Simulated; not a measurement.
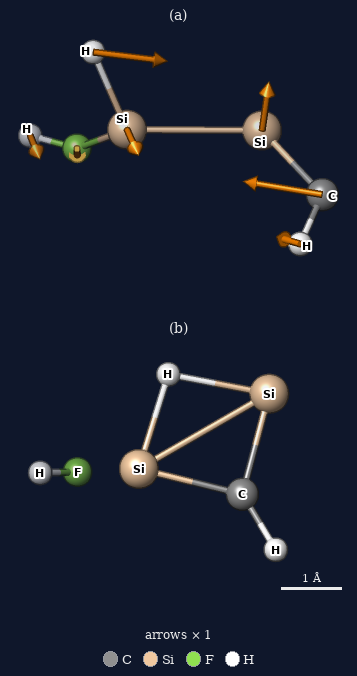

The structure of CH$_{3}$FSi$_{2}$ before (top) and after (bottom) a relaxation, at one scale. The orange arrows give the displacements, at their true length.

A ball-and-stick model, seen from a free direction.



Level of theory: RKS PBE-D4/def2-SVP. Settings: force threshold 0.03 eV/Å; at most 250 steps.

Question: Summarise the run.

Answer: The C atom moves most after the best rigid fit: 1.36 Å. By element the largest moves are C 1.36 Å, H 1.29 Å, Si 0.92 Å, F 0.66 Å. Near-neighbour distances that change, for instance: C–Si 3.526 → 1.792 Å, H–Si 3.193 → 1.726 Å, F–Si 1.602 → 2.793 Å, Si–Si 2.275 → 2.563 Å. New bonds form: C–Si (3.53 → 1.79 Å). Bonds break: F–Si (1.60 → 2.79 Å). Bond angles that change, for instance: C–Si–Si 123.6° → 44.3°, Si–Si–H 114.0° → 42.0°, Si–C–H 123.7° → 134.7°. Among other motions, torsion angles change about C–Si by about 170°, Si–Si by about 60°. Over 22 accepted moves (24 points after the start) the energy falls by 558.0 kJ/mol. Largest force component: 8.3 eV/Å at the start, 0.016 eV/Å at the end. The line search rejected the trial steps at points 15, 19 of the run, counted from 0. The run took 21 s on 2 threads of Intel Xeon Platinum 8488C, on a shared host.
